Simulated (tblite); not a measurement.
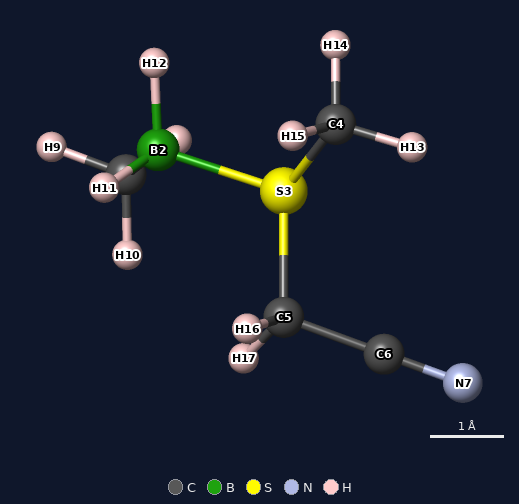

*The input geometry (ball-and-stick view, seen at a tilt; atoms are numbered from 1 in the order of the input).*

Bond lengths as drawn: B–C 1.60 Å, B–H 1.19 to 1.21 Å, B–S 1.84 Å, C–C 1.47 Å, C–H 1.10 to 1.12 Å, C–N 1.15 Å and C–S 1.78 Å.

Geometry relaxation of C₄H₁₀BNS

System: C₄H₁₀BNS, SMILES C[BH2-][S@@+](C)CC#N.
Method: GFN2-xTB geometry optimisation, gas phase (tblite 0.8.0).

**Input**
```
{"job": {"xc": "GFN2-xTB", "basis": "xTB", "kind": "relax"}, "charge": 0, "multiplicity": 1}
C      2.384000    -0.573300    -0.502700
B      1.341000    -0.048200     0.597600
S     -0.390200    -0.396500     0.067100
C     -1.468200    -0.447200     1.477300
C     -0.943800     0.875100    -1.052600
C     -2.248000     0.512800    -1.628100
N     -3.270500     0.229600    -2.076000
H      2.238600    -1.653200    -0.667900
H      3.418800    -0.394400    -0.153200
H      2.208500    -0.024900    -1.449600
H      1.485000     1.117600     0.767500
H      1.551900    -0.618600     1.638300
H     -2.508600    -0.682900     1.172500
H     -1.112400    -1.247400     2.176400
H     -1.455100     0.534000     2.007800
H     -1.033300     1.842000    -0.505500
H     -0.204500     0.987500    -1.878900
```

The first line tells a small driver script what to run in tblite; the rest is the geometry in Å.

Run on 1 CPU thread, shared host.

Launch command:
```bash
OMP_NUM_THREADS=1 python <driver script> task.json out
```

**Log**
```
step      E/eV     max force
  0    -570.97574    2.865
  1    -571.25140    2.345
  2    -571.16561    7.231
  3    -571.41737    0.595
  4    -571.43923    0.408
  5    -571.46792    0.411
  6    -571.47666    0.275
  7    -571.48819    0.240
  8    -571.49896    0.346
  9    -571.50990    0.328
 10    -571.51768    0.230
 11    -571.52334    0.232
 12    -571.52801    0.189
 13    -571.53275    0.221
 14    -571.53823    0.205
 15    -571.54441    0.207
 16    -571.55032    0.183
 17    -571.55532    0.191
 18    -571.55957    0.161
 19    -571.56309    0.120
 20    -571.56534    0.099
 21    -571.56655    0.072
 22    -571.56732    0.081
 23    -571.56822    0.081
 24    -571.56942    0.119
 25    -571.57062    0.103
 26    -571.57154    0.070
 27    -571.57226    0.063
 28    -571.57308    0.094
 29    -571.57419    0.121
 30    -571.57546    0.128
 31    -571.57669    0.110
 32    -571.57794    0.102
 33    -571.57941    0.133
 34    -571.58088    0.123
 35    -571.58188    0.071
 36    -571.58247    0.071
 37    -571.58304    0.089
 38    -571.58395    0.135
 39    -571.58537    0.152
 40    -571.58715    0.159
 41    -571.58890    0.106
 42    -571.59050    0.120
 43    -571.59208    0.172
 44    -571.59370    0.162
 45    -571.59512    0.100
 46    -571.59618    0.079
 47    -571.59711    0.117
 48    -571.59800    0.111
 49    -571.59927    0.119
 50    -571.60048    0.081
 51    -571.60161    0.068
 52    -571.60214    0.080
 53    -571.60320    0.100
 54    -571.60376    0.054
 55    -571.60414    0.046
 56    -571.60440    0.049
 57    -571.60479    0.047
 58    -571.60527    0.073
 59    -571.60577    0.074
 60    -571.60625    0.083
 61    -571.60677    0.080
 62    -571.60743    0.067
 63    -571.60815    0.064
 64    -571.60876    0.064
 65    -571.60919    0.063
 66    -571.60939    0.150
 67    -571.60979    0.055
 68    -571.61018    0.076
 69    -571.61063    0.075
 70    -571.61084    0.033
 71    -571.61103    0.031
 72    -571.61118    0.045
 73    -571.61134    0.044
 74    -571.61155    0.040
 75    -571.61181    0.043
 76    -571.61206    0.044
 77    -571.61228    0.040
 78    -571.61247    0.032
 79    -571.61265    0.035
 80    -571.61283    0.033
 81    -571.61299    0.046
 82    -571.61314    0.039
 83    -571.61327    0.033
 84    -571.61342    0.042
 85    -571.61357    0.052
 86    -571.61372    0.050
 87    -571.61384    0.033
 88    -571.61394    0.029
 89    -571.61404    0.041
 90    -571.61416    0.049
 91    -571.61430    0.036
 92    -571.61443    0.033
 93    -571.61457    0.042
 94    -571.61475    0.072
 95    -571.61497    0.080
 96    -571.61524    0.053
 97    -571.61551    0.045
 98    -571.61576    0.070
 99    -571.61599    0.094
100    -571.61620    0.079
101    -571.61637    0.041
102    -571.61649    0.031
103    -571.61657    0.037
104    -571.61666    0.059
105    -571.61675    0.042
106    -571.61682    0.019
107    -571.61685    0.019
108    -571.61687    0.027
109    -571.61688    0.024
110    -571.61690    0.013
111    -571.61691    0.010
112    -571.61692    0.009
113    -571.61693    0.013
114    -571.61694    0.011
115    -571.61695    0.008
116    -571.61696    0.010
117    -571.61698    0.011
118    -571.61700    0.011
119    -571.61702    0.012
120    -571.61704    0.011
121    -571.61706    0.016
122    -571.61709    0.020
123    -571.61713    0.017
124    -571.61715    0.014
125    -571.61717    0.012
126    -571.61719    0.015
127    -571.61720    0.011
128    -571.61721    0.006
129    -571.61721    0.007
130    -571.61721    0.004
131    -571.61721    0.003
```

**Trajectory as extended XYZ (Å, eV, eV/Å), 12 frames, from step=0 to step=131**
```
17
Properties=species:S:1:pos:R:3:forces:R:3 step=0 energy=-570.97574
C     2.3840   -0.5733   -0.5027   -0.1000  -0.1030  -0.4950
B     1.3410   -0.0482    0.5976    1.7940   0.7810   1.4310
S    -0.3902   -0.3965    0.0671    0.1120  -2.7170  -0.9030
C    -1.4682   -0.4472    1.4773   -1.0190   0.6220   1.3980
C    -0.9438    0.8751   -1.0526   -1.2230   1.3760  -0.6570
C    -2.2480    0.5128   -1.6281   -0.1620   0.0780  -0.1700
N    -3.2705    0.2296   -2.0760    1.1280   0.2860   0.5540
H     2.2386   -1.6532   -0.6679    0.3080   0.4480  -0.1980
H     3.4188   -0.3944   -0.1532   -0.6310  -0.1510  -0.4290
H     2.2085   -0.0249   -1.4496    0.4840  -0.5070   0.2590
H     1.4850    1.1176    0.7675   -0.2830   0.3650   0.0380
H     1.5519   -0.6186    1.6383   -0.5220  -0.0630  -0.1360
H    -2.5086   -0.6829    1.1725    0.6390   0.1390   0.1000
H    -1.1124   -1.2474    2.1764   -0.1530   0.7650  -0.7960
H    -1.4551    0.5340    2.0078   -0.0290  -0.7120  -0.2290
H    -1.0333    1.8420   -0.5055    0.0220  -0.3930  -0.4000
H    -0.2045    0.9875   -1.8789   -0.3660  -0.2120   0.6330
17
Properties=species:S:1:pos:R:3:forces:R:3 step=11 energy=-571.52334
C     2.4141   -0.5544   -0.5083   -0.0540   0.0020   0.0040
B     1.4324   -0.0074    0.6621    0.0580  -0.0190  -0.0640
S    -0.4093   -0.5531    0.0077   -0.0390  -0.2140  -0.0820
C    -1.4976   -0.4280    1.4599    0.0790   0.0380  -0.0200
C    -0.9824    0.8649   -1.0320    0.0750  -0.0920   0.0860
C    -2.2526    0.5468   -1.6134    0.0590  -0.0060   0.0130
N    -3.2597    0.2446   -2.0605   -0.0680   0.0390   0.0040
H     2.2654   -1.6196   -0.6896    0.0150  -0.0040   0.0580
H     3.4665   -0.4266   -0.2536   -0.1100   0.0370   0.0690
H     2.2704   -0.0604   -1.4715   -0.0210   0.0790   0.0650
H     1.3664    1.1705    0.8019   -0.0290  -0.0030  -0.0580
H     1.4789   -0.6128    1.6850    0.0500  -0.0070  -0.0650
H    -2.5269   -0.6382    1.1827    0.0580   0.0300  -0.0580
H    -1.1285   -1.1907    2.1381   -0.0690  -0.0200   0.0520
H    -1.4059    0.5439    1.9301    0.0210   0.0930  -0.0130
H    -1.0200    1.7808   -0.4433   -0.0100  -0.0070   0.0640
H    -0.2184    0.9517   -1.8051   -0.0160   0.0530  -0.0550
17
Properties=species:S:1:pos:R:3:forces:R:3 step=23 energy=-571.56822
C     2.4101   -0.5349   -0.5056    0.0220  -0.0080  -0.0280
B     1.4026   -0.0264    0.6431   -0.0470  -0.0210  -0.0270
S    -0.4028   -0.6644   -0.0167   -0.0670   0.0340   0.0050
C    -1.4757   -0.4138    1.4286    0.0040   0.0090   0.0130
C    -0.9625    0.7933   -1.0022   -0.0220   0.0010  -0.0220
C    -2.2492    0.5377   -1.5853    0.0030  -0.0010   0.0080
N    -3.2778    0.3125   -2.0311    0.0620   0.0260   0.0450
H     2.2902   -1.6014   -0.6922    0.0350  -0.0330  -0.0110
H     3.4461   -0.3831   -0.2145    0.0290   0.0330   0.0220
H     2.2757   -0.0281   -1.4608    0.0020   0.0420  -0.0270
H     1.2657    1.1501    0.7468   -0.0030  -0.0100   0.0260
H     1.4995   -0.6131    1.6703   -0.0170   0.0150   0.0100
H    -2.5114   -0.5641    1.1349    0.0250   0.0290   0.0260
H    -1.1839   -1.1529    2.1681   -0.0230  -0.0160  -0.0250
H    -1.3179    0.5816    1.8342   -0.0060  -0.0120  -0.0010
H    -0.9972    1.6641   -0.3423    0.0140  -0.0380  -0.0540
H    -0.2185    0.9547   -1.7853   -0.0110  -0.0500   0.0400
17
Properties=species:S:1:pos:R:3:forces:R:3 step=35 energy=-571.58188
C     2.4231   -0.5088   -0.5143    0.0100   0.0130  -0.0050
B     1.3683   -0.0610    0.6199   -0.0250  -0.0480  -0.0310
S    -0.4457   -0.7095   -0.0117    0.0330  -0.0110   0.0150
C    -1.4881   -0.4008    1.4454    0.0120   0.0120  -0.0060
C    -0.9447    0.7510   -1.0154   -0.0220   0.0000  -0.0210
C    -2.2476    0.5455   -1.5762   -0.0520   0.0130  -0.0090
N    -3.3002    0.3636   -1.9841    0.0470   0.0120   0.0060
H     2.3904   -1.5767   -0.7289   -0.0400   0.0070   0.0190
H     3.4354   -0.2939   -0.1775    0.0080   0.0220   0.0050
H     2.2963    0.0151   -1.4623   -0.0200   0.0030  -0.0110
H     1.2044    1.1119    0.7268    0.0090   0.0060   0.0700
H     1.4671   -0.6504    1.6436    0.0360   0.0040   0.0440
H    -2.5344   -0.4740    1.1631    0.0070   0.0060  -0.0160
H    -1.2450   -1.1673    2.1743   -0.0050  -0.0130  -0.0170
H    -1.2608    0.5769    1.8592    0.0220   0.0090   0.0060
H    -0.9349    1.6359   -0.3749    0.0250  -0.0190  -0.0280
H    -0.1904    0.8546   -1.7970   -0.0440  -0.0150  -0.0190
17
Properties=species:S:1:pos:R:3:forces:R:3 step=47 energy=-571.59711
C     2.4172   -0.4472   -0.5084    0.0090   0.0310   0.0130
B     1.3429   -0.1033    0.6425    0.0040   0.0130   0.0450
S    -0.4601   -0.7539   -0.0024    0.0330  -0.0440  -0.0110
C    -1.4803   -0.3809    1.4545    0.0140   0.0170  -0.0320
C    -0.9325    0.6778   -1.0652    0.0340  -0.0460   0.0350
C    -2.2748    0.5565   -1.5494    0.0910   0.0140  -0.0080
N    -3.3423    0.4538   -1.9425   -0.1130  -0.0140   0.0260
H     2.4663   -1.5121   -0.7327   -0.0460   0.0140  -0.0160
H     3.4068   -0.1613   -0.1591    0.0450   0.0150  -0.0060
H     2.2606    0.0804   -1.4503   -0.0470  -0.0060   0.0120
H     1.1386    1.0562    0.8391    0.0400  -0.0430  -0.0160
H     1.4885   -0.7439    1.6327   -0.0500  -0.0010  -0.0100
H    -2.5231   -0.3169    1.1607   -0.0240  -0.0250  -0.0180
H    -1.3365   -1.2007    2.1521   -0.0150   0.0230  -0.0240
H    -1.1434    0.5470    1.9056    0.0200   0.0180   0.0200
H    -0.7979    1.5895   -0.4814   -0.0190   0.0350  -0.0240
H    -0.2370    0.6712   -1.9059    0.0250  -0.0030   0.0130
17
Properties=species:S:1:pos:R:3:forces:R:3 step=59 energy=-571.60577
C     2.4069   -0.4097   -0.4982   -0.0160   0.0200   0.0220
B     1.3390   -0.1293    0.6753   -0.0030   0.0260   0.0090
S    -0.4488   -0.7803   -0.0010   -0.0100   0.0130  -0.0040
C    -1.4752   -0.3648    1.4378   -0.0110   0.0160  -0.0070
C    -0.9061    0.6299   -1.1009    0.0070   0.0040   0.0030
C    -2.2699    0.5467   -1.5342    0.0280   0.0100   0.0680
N    -3.3687    0.4900   -1.8443    0.0080  -0.0250  -0.0040
H     2.4794   -1.4665   -0.7496    0.0010  -0.0010  -0.0300
H     3.3960   -0.0931   -0.1757    0.0350  -0.0130   0.0180
H     2.1986    0.1356   -1.4200   -0.0150  -0.0200  -0.0010
H     1.1295    1.0217    0.9055   -0.0060  -0.0160   0.0060
H     1.4707   -0.8031    1.6461    0.0220   0.0050  -0.0450
H    -2.5054   -0.2355    1.1230   -0.0370  -0.0170  -0.0140
H    -1.3977   -1.1977    2.1292   -0.0100  -0.0140  -0.0120
H    -1.0905    0.5335    1.9103    0.0020   0.0320  -0.0010
H    -0.7328    1.5607   -0.5560    0.0130  -0.0100  -0.0130
H    -0.2320    0.5740   -1.9572   -0.0060  -0.0090   0.0060
17
Properties=species:S:1:pos:R:3:forces:R:3 step=71 energy=-571.61103
C     2.3967   -0.3863   -0.5006    0.0160  -0.0010  -0.0080
B     1.3424   -0.1405    0.6927    0.0050  -0.0010  -0.0080
S    -0.4383   -0.7840    0.0084   -0.0050  -0.0120  -0.0050
C    -1.4979   -0.3479    1.4157   -0.0150  -0.0050   0.0160
C    -0.8730    0.6173   -1.1088    0.0050  -0.0110  -0.0070
C    -2.2535    0.5414   -1.4819   -0.0200   0.0070  -0.0080
N    -3.3629    0.4597   -1.7460    0.0140   0.0190   0.0060
H     2.4672   -1.4367   -0.7818    0.0000   0.0170  -0.0100
H     3.3917   -0.0773   -0.1860    0.0010  -0.0100   0.0050
H     2.1707    0.1792   -1.4059    0.0100   0.0000  -0.0010
H     1.1233    1.0005    0.9542    0.0110   0.0150   0.0170
H     1.4952   -0.8405    1.6393    0.0030   0.0020  -0.0010
H    -2.5199   -0.2104    1.0753   -0.0020  -0.0070  -0.0200
H    -1.4497   -1.1828    2.1070    0.0020   0.0080   0.0300
H    -1.1147    0.5493    1.8930   -0.0120  -0.0020   0.0070
H    -0.6489    1.5554   -0.5965   -0.0150  -0.0130  -0.0060
H    -0.2354    0.5158   -1.9878    0.0010  -0.0050  -0.0060
17
Properties=species:S:1:pos:R:3:forces:R:3 step=83 energy=-571.61327
C     2.4010   -0.3667   -0.5070   -0.0070   0.0070   0.0120
B     1.3518   -0.1453    0.6978    0.0020   0.0030   0.0130
S    -0.4330   -0.7941    0.0250   -0.0260  -0.0020   0.0210
C    -1.5158   -0.3420    1.4141    0.0020  -0.0090  -0.0090
C    -0.8644    0.5883   -1.1179    0.0020  -0.0090   0.0080
C    -2.2529    0.5407   -1.4645   -0.0040   0.0120  -0.0010
N    -3.3702    0.4944   -1.7022    0.0020   0.0010  -0.0060
H     2.4663   -1.4100   -0.8133   -0.0090   0.0030  -0.0130
H     3.3971   -0.0733   -0.1824    0.0140  -0.0030   0.0090
H     2.1832    0.2224   -1.3991   -0.0110   0.0040   0.0100
H     1.1317    0.9898    0.9887    0.0010  -0.0190  -0.0170
H     1.5179   -0.8643    1.6286    0.0030   0.0100   0.0000
H    -2.5299   -0.2129    1.0474    0.0010   0.0100   0.0000
H    -1.4856   -1.1656    2.1202    0.0320  -0.0010   0.0010
H    -1.1457    0.5625    1.8885   -0.0070  -0.0070  -0.0160
H    -0.6154    1.5323   -0.6297    0.0040   0.0080   0.0040
H    -0.2431    0.4557   -2.0040    0.0000  -0.0090  -0.0130
17
Properties=species:S:1:pos:R:3:forces:R:3 step=95 energy=-571.61497
C     2.3983   -0.3539   -0.5047   -0.0010   0.0050   0.0020
B     1.3552   -0.1522    0.7068   -0.0090   0.0080   0.0050
S    -0.4353   -0.8066    0.0330    0.0140  -0.0130  -0.0030
C    -1.5232   -0.3432    1.4118   -0.0080   0.0090   0.0170
C    -0.8568    0.5666   -1.1243   -0.0190   0.0170  -0.0200
C    -2.2510    0.5514   -1.4555    0.0740  -0.0170   0.0240
N    -3.3703    0.5297   -1.6854   -0.0350   0.0060  -0.0090
H     2.4444   -1.3851   -0.8531   -0.0220   0.0080  -0.0150
H     3.4018   -0.0931   -0.1744   -0.0010   0.0060   0.0140
H     2.1843    0.2780   -1.3672    0.0140  -0.0140  -0.0320
H     1.1301    0.9810    0.9964   -0.0180   0.0010   0.0140
H     1.5319   -0.8706    1.6340   -0.0150  -0.0120   0.0110
H    -2.5407   -0.2426    1.0443    0.0100  -0.0020   0.0120
H    -1.4719   -1.1454    2.1414    0.0180   0.0000  -0.0180
H    -1.1709    0.5808    1.8608   -0.0040   0.0070  -0.0070
H    -0.5791    1.5131   -0.6548    0.0050  -0.0140  -0.0100
H    -0.2537    0.4041   -2.0190   -0.0030   0.0050   0.0150
17
Properties=species:S:1:pos:R:3:forces:R:3 step=107 energy=-571.61685
C     2.3848   -0.3336   -0.5037    0.0040   0.0000  -0.0030
B     1.3436   -0.1543    0.7145    0.0020  -0.0040   0.0050
S    -0.4342   -0.8193    0.0375   -0.0050   0.0080  -0.0040
C    -1.5230   -0.3421    1.4110    0.0050  -0.0020  -0.0060
C    -0.8400    0.5436   -1.1374   -0.0010  -0.0030   0.0000
C    -2.2379    0.5585   -1.4449   -0.0150   0.0050  -0.0100
N    -3.3609    0.5660   -1.6588    0.0030  -0.0030   0.0050
H     2.3937   -1.3497   -0.8976    0.0010   0.0010   0.0000
H     3.3955   -0.1235   -0.1596    0.0000   0.0000   0.0060
H     2.1984    0.3398   -1.3412   -0.0020  -0.0020  -0.0040
H     1.1071    0.9716    1.0232   -0.0030   0.0050   0.0030
H     1.5270   -0.8840    1.6322    0.0090  -0.0100   0.0050
H    -2.5480   -0.2916    1.0557   -0.0030  -0.0010   0.0020
H    -1.4285   -1.1173    2.1644    0.0010   0.0040   0.0060
H    -1.2001    0.6097    1.8221    0.0020   0.0010  -0.0030
H    -0.5285    1.4896   -0.6896   -0.0010  -0.0010  -0.0030
H    -0.2559    0.3486   -2.0378    0.0040   0.0030   0.0020
17
Properties=species:S:1:pos:R:3:forces:R:3 step=119 energy=-571.61702
C     2.3846   -0.3327   -0.5031    0.0000   0.0020   0.0040
B     1.3436   -0.1583    0.7162    0.0040   0.0020   0.0010
S    -0.4363   -0.8192    0.0353    0.0090   0.0060   0.0020
C    -1.5225   -0.3406    1.4095   -0.0030   0.0040   0.0050
C    -0.8408    0.5444   -1.1397   -0.0040   0.0030  -0.0040
C    -2.2390    0.5588   -1.4468   -0.0050  -0.0020  -0.0020
N    -3.3628    0.5650   -1.6566    0.0010  -0.0010  -0.0020
H     2.3930   -1.3478   -0.8996    0.0020   0.0020  -0.0040
H     3.3948   -0.1249   -0.1561    0.0030   0.0020   0.0000
H     2.2001    0.3433   -1.3391   -0.0030  -0.0040   0.0030
H     1.1069    0.9661    1.0317   -0.0010  -0.0020  -0.0050
H     1.5305   -0.8922    1.6304   -0.0070  -0.0080  -0.0050
H    -2.5500   -0.2996    1.0603    0.0000  -0.0010  -0.0040
H    -1.4190   -1.1086    2.1695    0.0040   0.0030  -0.0010
H    -1.2039    0.6167    1.8111   -0.0010   0.0020   0.0020
H    -0.5309    1.4918   -0.6937    0.0040  -0.0060   0.0080
H    -0.2552    0.3499   -2.0392   -0.0020  -0.0010   0.0000
17
Properties=species:S:1:pos:R:3:forces:R:3 step=131 energy=-571.61721
C     2.3869   -0.3335   -0.5014    0.0000  -0.0010  -0.0010
B     1.3439   -0.1663    0.7170    0.0000  -0.0010  -0.0020
S    -0.4371   -0.8174    0.0329    0.0010   0.0010  -0.0020
C    -1.5207   -0.3351    1.4080   -0.0010   0.0000   0.0000
C    -0.8441    0.5472   -1.1402    0.0010   0.0010   0.0000
C    -2.2423    0.5575   -1.4482    0.0020   0.0000   0.0010
N    -3.3659    0.5591   -1.6591    0.0000   0.0000  -0.0020
H     2.3992   -1.3464   -0.9034    0.0010   0.0010   0.0020
H     3.3961   -0.1238   -0.1524   -0.0020   0.0000  -0.0010
H     2.2007    0.3457   -1.3342    0.0000   0.0000   0.0000
H     1.1107    0.9564    1.0398    0.0000   0.0000   0.0010
H     1.5248   -0.9097    1.6248    0.0010   0.0000   0.0000
H    -2.5505   -0.3128    1.0640   -0.0030   0.0010   0.0000
H    -1.4015   -1.0909    2.1775    0.0010  -0.0010   0.0020
H    -1.2128    0.6317    1.7949    0.0000   0.0010   0.0010
H    -0.5366    1.4934   -0.6901    0.0000  -0.0010   0.0010
H    -0.2575    0.3569   -2.0399   -0.0010  -0.0010   0.0010
```

**Summary**

- outcome: converged
- total energy: −571.6172 eV
- wall time: 1.3 s
- peak memory: 0.18 GiB

Hardware: one thread of Arm Neoverse N1. The machine was shared with other jobs.
